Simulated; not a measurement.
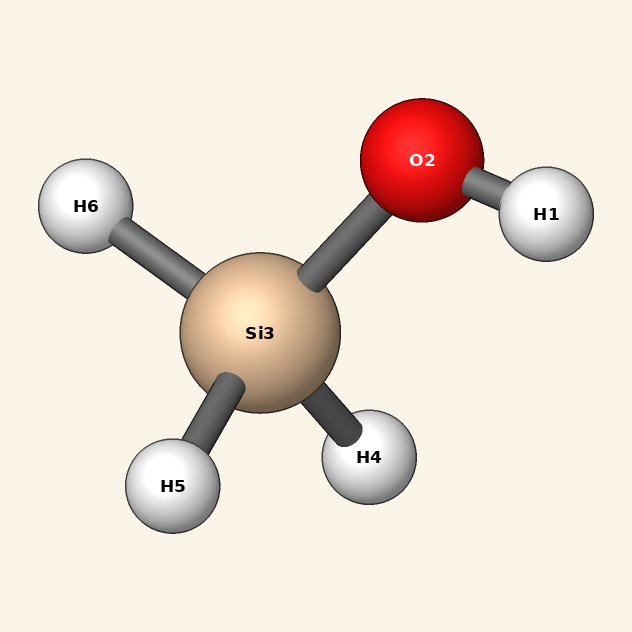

The questions are on Mulliken charges. Computed geometry: PBE0-D4/def2-TZVP optimisation. Level of theory: RKS PBE0-D4/def2-TZVP.

Which atom carries the highest charge (most positive or least negative)?

Answer. Si3 (0.33 e).

And the lowest?

Answer. O2 (−0.53 e).

Give the Mulliken charges atom by atom.

```json
{"atom": "H1", "value (e)": "0.32"}
{"atom": "O2", "value (e)": "−0.53"}
{"atom": "Si3", "value (e)": "0.33"}
{"atom": "H4", "value (e)": "−0.05"}
{"atom": "H5", "value (e)": "−0.05"}
{"atom": "H6", "value (e)": "−0.03"}
```

Mulliken values depend strongly on the basis set and can even reverse the polarity of a bond.

Time and hardware: the PBE0-D4/def2-TZVP relaxation behind this (6 atoms in its input) took 2 s on 8 threads of Arm Neoverse V1. The host was shared, and the program was a development build.
